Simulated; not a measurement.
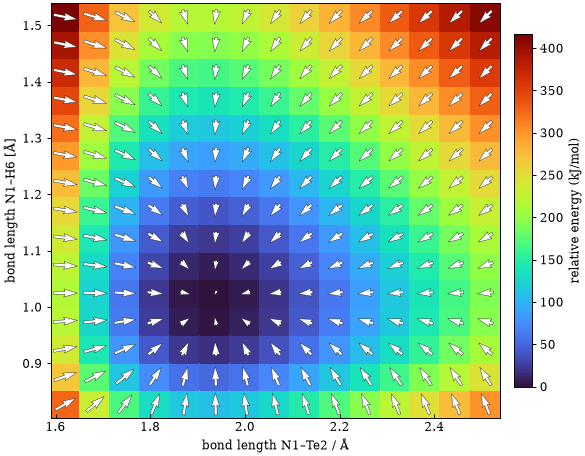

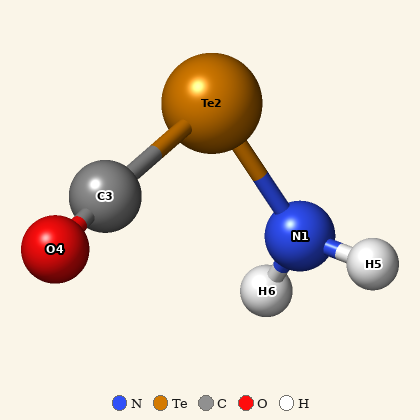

Energy landscape of CH2NOTe, SMILES N[Te][C+]=O, charge +1. Coordinates scanned: (1) bond length N1–Te2; (2) bond length N1–H6. Nothing is relaxed (all other coordinates rigid). Grid: 15 × 15 points. Energies are in kJ/mol, from the lowest grid point. The reference is spin-restricted, which grows unreliable where a bond is stretched far. Method: RKS B3LYP-D4/def2-TZVP.

The picture shows one coloured cell a grid point, arrows along the force (downhill), their lengths compressed. The second picture is the structure at the lowest point.

Where are the wells?

Answer. The lowest grid point is at bond length N1–Te2 = 1.938 Å, bond length N1–H6 = 1.025 Å. It is the only kind of minimum in the scanned range. The highest grid point, bond length N1–Te2 = 1.621 Å, bond length N1–H6 = 1.515 Å, lies 416 kJ/mol above the lowest. Round the minimum the two coordinates are nearly uncoupled.

The input of one point:

```yaml
crystal:
  periodic: [false, false, false]
  atoms:
    - { symbol: "N", position_ang: [-0.614411, 1.13318, -0.269491] }
    - { symbol: Te, position_ang: [0.82924, 0.647888, 0.928928] }
    - { symbol: C, position_ang: [0.922979, -1.52646, 0.450423] }
    - { symbol: O, position_ang: [0.905554, -2.605366, 0.154493] }
    - { symbol: H, position_ang: [-0.442896, 1.333339, -1.244618] }
    - { symbol: H, position_ang: [-1.595509, 1.009165, 0.000124] }
total_charge: 1
basis:
  gaussian: { orbitals: def2-TZVP }
hamiltonian:
  xc: { name: B3LYP }
  dispersion: d4
output:
  forces: true
```

The whole map (225 points run) took 39 min on 1 thread of Arm Neoverse N1, with other jobs on the host.
